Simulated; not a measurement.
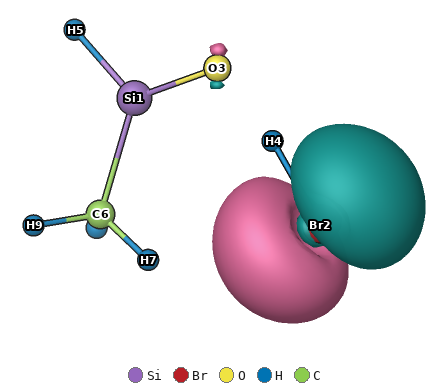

The picture shows: CH4OSi···HBr. The HOMO−1 at ±0.15 Å⁻³ᐟ² (teal and pink are the two phases), seen at a tilt.

The product side of a reaction path; geometry: PBE0-D4/def2-TZVP; a saddle point, not a minimum.

Computed with RKS PBE0-D4/def2-TZVPP.

The calculation's input:

```
crystal:
  periodic: [false, false, false]
  atoms:
    - {symbol: Si, position_ang: [-0.770790, 0.741364, 0.147371]}
    - {symbol: Br, position_ang: [1.668940, -0.499895, -2.525899]}
    - {symbol: O, position_ang: [-0.491202, 1.170114, -1.296041]}
    - {symbol: H, position_ang: [0.561362, 0.403509, -1.987294]}
    - {symbol: H, position_ang: [-1.811183, 1.452489, 0.927243]}
    - {symbol: C, position_ang: [0.085988, -0.612607, 1.039143]}
    - {symbol: H, position_ang: [0.831457, -1.076993, 0.391289]}
    - {symbol: H, position_ang: [-0.642748, -1.361256, 1.365670]}
    - {symbol: H, position_ang: [0.568176, -0.216725, 1.938616]}
basis:
  gaussian: {orbitals: def2-TZVPP}
hamiltonian: {xc: pbe0, dispersion: d4}
output: {orbitals: {seedname: orbitals}}
```

Launched as:

```sh
dft run in.yaml --threads 4 --pin off --events-out ev --progress --plain --max-ram 9574MiB
```

### Describe this orbital and give its energy.

It lies mainly on Br2 (about 95 %); largely a lone pair of Br2. Its energy is −7.34 eV.

Time and hardware: a run of the PBE0-D4/def2-TZVPP calculation behind this (9 atoms in its input) took 2.7 s of wall time on 4 threads of Arm Neoverse V1. The host was shared with other jobs. The program was a development build.
